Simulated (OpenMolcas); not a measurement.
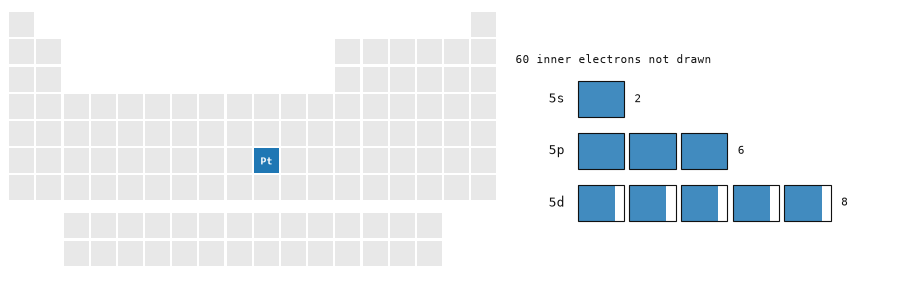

Figure 1. Left, the place of platinum in the periodic table; right, the outer shells of the leading configuration of the lowest level: a box for each of the 2l + 1 orbitals, shaded by the share of the shell that is filled, with the electron count at the right.

Multiconfigurational calculation, with input and output: Pt²⁺ complex

Pt²⁺ with 6 ligands (F; octahedron, 2.151 Å), embedded in KCdF3 by model potentials and point charges, whose field is part of the energies. Computed at this level: state-averaged SS-CASPT2, IPEA shift 0.25, imaginary shift 0.1 hartree, closed shells 5s 5p of the metal and the valence shells of the ligands correlated, active space 8 electrons in the shell 5d, basis ANO-RCC-VTZP on the metal and ANO-RCC-VDZP on the ligands, DKH2 scalar Hamiltonian, spin-orbit coupling by RASSI with atomic mean-field integrals (OpenMolcas).

## Input file
```
&GATEWAY
Basis set
Pt.ANO-RCC-VTZP.
Pt1 0.0 0.0 0.0 Angstrom
End of basis
Basis set
F.ANO-RCC-VDZP.
L1 2.151000 0.000000 0.000000 Angstrom
L2 0.000000 2.151000 0.000000 Angstrom
L3 0.000000 0.000000 2.151000 Angstrom
End of basis
Basis set
Cd.EMB-AIMP.Lopez-Moraza.11s7p.1s1p.ECP.KCdF3.
PseudoCharge
* 3 symmetry-unique lattice sites within 7.6 angstrom
End of basis
Basis set
K.EMB-AIMP.Lopez-Moraza.0s.0s.ECP.KCdF3.
PseudoCharge
* 16 symmetry-unique lattice sites within 7.6 angstrom
End of basis
Basis set
Cd.EMB-AIMP.Lopez-Moraza.0s.0s.ECP.KCdF3.
PseudoCharge
* 10 symmetry-unique lattice sites within 7.6 angstrom
End of basis
Basis set
F.EMB-AIMP.Lopez-Moraza.0s.0s.ECP.KCdF3.
PseudoCharge
* 27 symmetry-unique lattice sites within 7.6 angstrom
End of basis
Symmetry
XYZ
AngMom=0.0 0.0 0.0
AMFI
RICD
XField
1533 Angstrom 0
* Evjen-weighted lattice charges
&SEWARD
&RASSCF
FileOrb=start.orb
Symmetry=1
Spin=3
nActEl=8 0 0
Inactive=30 34
Ras2=5 0
CIRoot=10 10 1
SDav=10
CIMx=300
Iter=150 100
PrWF=0.3
OrbListing=Nothing
MaxOrb=0
LevShft=1.0
>>> COPY $Project.JobIph JOB001
&RASSCF
FileOrb=start.orb
Symmetry=1
Spin=1
nActEl=8 0 0
Inactive=30 34
Ras2=5 0
CIRoot=15 15 1
SDav=15
CIMx=300
Iter=150 100
PrWF=0.3
OrbListing=Nothing
MaxOrb=0
LevShft=1.0
>>> COPY $Project.JobIph JOB002
&RASSI
NrOfJobIphs=2 10 15
1 2 3 4 5 6 7 8 9 10
1 2 3 4 5 6 7 8 9 10 11 12 13 14 15
IphNames
JOB001
JOB002
EJob
SpinOrbit
DIPRint=1.0
SOCoupling=1000.0
Subsets=2
Property=9
'ANGMOM' 1 'ANGMOM' 2 'ANGMOM' 3 'MLTPL  1' 1 'MLTPL  1' 2 'MLTPL  1' 3
'AMFI' 1 'AMFI' 2 'AMFI' 3
SOProperty=3
'ANGMOM' 1 'ANGMOM' 2 'ANGMOM' 3
>>> COPY JOB001 $Project.JobIph
&CASPT2
Multistate=10 1 2 3 4 5 6 7 8 9 10
NoMult
Frozen=17 19
IPEA=0.25
Imaginary=0.1
MaxIter=60
WThr=0.0 0.3 0.05
PrWF=0.5
NoMix
>>> COPY JOB002 $Project.JobIph
&CASPT2
Multistate=15 1 2 3 4 5 6 7 8 9 10 11 12 13 14 15
NoMult
Frozen=17 19
IPEA=0.25
Imaginary=0.1
MaxIter=60
WThr=0.0 0.3 0.05
PrWF=0.5
NoMix
```

The file start.orb holds starting orbitals from an earlier step. A driver script formed the levels outside the program, from RASSI's spin-orbit matrix and the CASPT2 energies (for multi-state variants, the effective Hamiltonian), averaged over the components of each term or state. The log and the time are those of the CASPT2 step.

Hardware: 1 thread of Arm Neoverse V1, 24 GiB of memory available, shared host.

Command:
```bash
OMP_NUM_THREADS=1 MOLCAS_MEM=2457 MOLCAS_PROJECT=a pymolcas a.inp > a.log  # once for each step of the input, in one work folder
```

## The program's output (extracts)
```
--- CASPT2 ---
Orbital specifications:
      -----------------------

      Symmetry species                           1   2
                                                ag  au
      Frozen orbitals                           17  19
      Inactive orbitals                         13  15
      Active orbitals                            5   0
      Secondary orbitals                        61  62
      Deleted orbitals                           0   0
      Number of basis functions                 96  96
Type of calculation                        SS-CASPT2
      Fock operator                              state-specific
      IPEA shift                                 0.25
      Real shift                                 0.00
      Imaginary shift                            0.10
      The input orbitals will be transformed to quasi-canonical
Reference energy:      -18995.0715264965
      E2 (Non-variational):      -1.7482749404
      Shift correction:          -0.0010865250
      E2 (Variational):          -1.7493614655
      Total energy:          -18996.8208879620
      Residual norm:              0.0000003077
      Reference weight:           0.71782
      Contributions to the CASPT2 correlation energy
      Active & Virtual Only:         -0.1814233192
      One Inactive Excited:          -0.2805055174
      Two Inactive Excited:          -1.2863461039
Reference energy:      -18994.9975465982
      E2 (Non-variational):      -1.7378240669
      Shift correction:          -0.0010703057
      E2 (Variational):          -1.7388943726
      Total energy:          -18996.7364409708
      Residual norm:              0.0000006621
      Reference weight:           0.71999
      Contributions to the CASPT2 correlation energy
      Active & Virtual Only:         -0.1780708737
      One Inactive Excited:          -0.2834905007
      Two Inactive Excited:          -1.2762626926
::    CASPT2 Root  1     Total energy: -18996.82088796
::    CASPT2 Root  2     Total energy: -18996.73644097
::    CASPT2 Root  3     Total energy: -18996.73662891
::    CASPT2 Root  4     Total energy: -18996.73647791
::    CASPT2 Root  5     Total energy: -18996.70981062
::    CASPT2 Root  6     Total energy: -18996.70983309
::    CASPT2 Root  7     Total energy: -18996.70983752
::    CASPT2 Root  8     Total energy: -18996.64489418
::    CASPT2 Root  9     Total energy: -18996.64477085
::    CASPT2 Root 10     Total energy: -18996.64489283
--- CASPT2 ---
Orbital specifications:
      -----------------------

      Symmetry species                           1   2
                                                ag  au
      Frozen orbitals                           17  19
      Inactive orbitals                         13  15
      Active orbitals                            5   0
      Secondary orbitals                        61  62
      Deleted orbitals                           0   0
      Number of basis functions                 96  96
Type of calculation                        SS-CASPT2
      Fock operator                              state-specific
      IPEA shift                                 0.25
      Real shift                                 0.00
      Imaginary shift                            0.10
      The input orbitals will be transformed to quasi-canonical
Reference energy:      -18995.0135787725
      E2 (Non-variational):      -1.7678281187
      Shift correction:          -0.0012115052
      E2 (Variational):          -1.7690396240
      Total energy:          -18996.7826183965
      Residual norm:              0.0000004900
      Reference weight:           0.71218
      Contributions to the CASPT2 correlation energy
      Active & Virtual Only:         -0.1879555856
      One Inactive Excited:          -0.2905417908
      Two Inactive Excited:          -1.2893307424
Reference energy:      -18995.0135787723
      E2 (Non-variational):      -1.7679172730
      Shift correction:          -0.0012082220
      E2 (Variational):          -1.7691254950
      Total energy:          -18996.7827042673
      Residual norm:              0.0000004873
      Reference weight:           0.71219
      Contributions to the CASPT2 correlation energy
      Active & Virtual Only:         -0.1880390897
      One Inactive Excited:          -0.2905475074
      Two Inactive Excited:          -1.2893306760
::    CASPT2 Root  1     Total energy: -18996.78261840
::    CASPT2 Root  2     Total energy: -18996.78270427
::    CASPT2 Root  3     Total energy: -18996.74456980
::    CASPT2 Root  4     Total energy: -18996.69634713
::    CASPT2 Root  5     Total energy: -18996.69661114
::    CASPT2 Root  6     Total energy: -18996.69660533
::    CASPT2 Root  7     Total energy: -18996.68326938
::    CASPT2 Root  8     Total energy: -18996.68339465
::    CASPT2 Root  9     Total energy: -18996.68327997
::    CASPT2 Root 10     Total energy: -18996.60433124
::    CASPT2 Root 11     Total energy: -18996.60424656
::    CASPT2 Root 12     Total energy: -18996.60379465
::    CASPT2 Root 13     Total energy: -18996.60381147
::    CASPT2 Root 14     Total energy: -18996.60375962
::    CASPT2 Root 15     Total energy: -18996.53525698
```

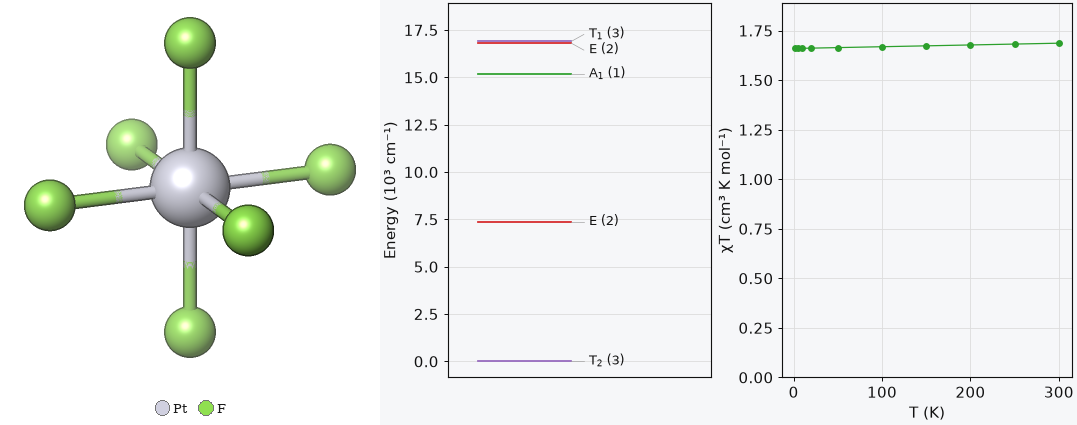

Figure 2. Pt²⁺ (5d⁸) as a dopant in KCdF₃, a cluster with its 6 nearest F⁻ at 2.151 Å (octahedron) embedded in model potentials and point charges; the geometry was set, not optimised, and its levels and susceptibility. Labels give the representation in O, Td, D4 or D3 as the site allows (double group for half-integer spin) where it could be assigned and, in brackets, the degeneracy; spin-free states, where drawn, share the zero of the spin-orbit levels. Powder susceptibility by Van Vleck's formula. The ground level is T₂, 3-fold degenerate, 98 % from states of spin multiplicity 3. The next level lies at 7,370 cm⁻¹ (E). χT is 1.66 cm³ K mol⁻¹ at 2 K and 1.69 at 300 K, an effective moment of 3.67 μB.

## Summary

- outcome: converged
- energy of the lowest spin-free term: −18996.82089 hartree
- energy of the lowest spin-orbit level: −18996.83196 hartree
- CASPT2 correlation energy: −1.7494 hartree
- largest spread among components of a term: 57.9 cm⁻¹
- lowest reference weight: 0.712
- wall time: 2.6 min
- peak memory: 0.6 GiB

## Remarks

The components of ¹T2, which symmetry makes degenerate, are split by 58 cm⁻¹ in CASPT2. This is an artefact; the levels of such states rest on averages and are uncertain by about as much. Limits: the geometry is set by hand, with no relaxation.
